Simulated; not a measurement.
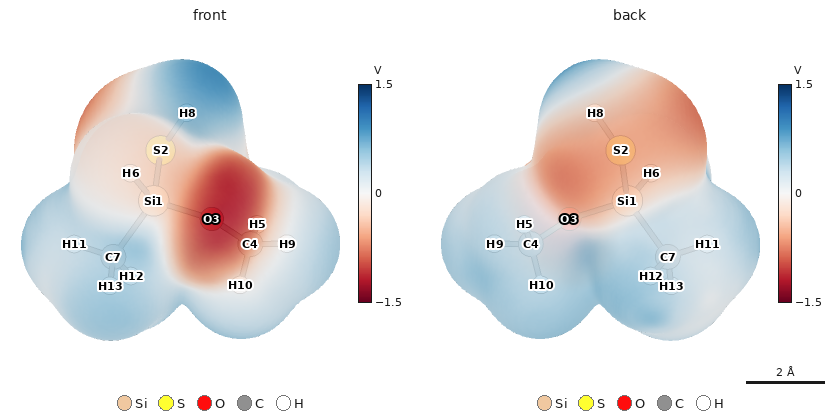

*C2H8OSSi. The molecular electrostatic potential painted on the density surface at 0.001 e/bohr³, seen from the front and from behind; red is negative and blue positive.*

Level of theory: RKS B3LYP-D4/def2-SVP.

```
atom    x (Å)    y (Å)    z (Å)
  Si   0.0815   0.6476   0.6851
   S   2.2369   0.4265   0.6335
   O  -0.6717  -0.8360   0.7501
   C  -0.5024  -1.8888  -0.1733
   H   0.5658  -2.0911  -0.3711
   H  -0.3571   1.3323   1.9260
   C  -0.3576   1.6127  -0.8588
   H   2.3164  -0.1780   1.8419
   H  -0.9580  -2.8005   0.2435
   H  -0.9962  -1.6703  -1.1386
   H   0.0841   2.6218  -0.8295
   H   0.0099   1.1068  -1.7661
   H  -1.4516   1.7170  -0.9426
```

**Describe the electrostatic potential map.**

The most negative region (about −1.2 V, or −28 kcal/mol for a unit charge) lies over O3, the most positive (about +0.9 V, or +21 kcal/mol for a unit charge) over H8. O3 is a likely acceptor of a hydrogen bond.

Timing: the B3LYP-D4/def2-SVP relaxation behind this (13 atoms in its input) took 60 s on 2 threads of Arm Neoverse V2, with a peak memory of 0.28 GiB. The host was shared with other jobs. The program was a development build.
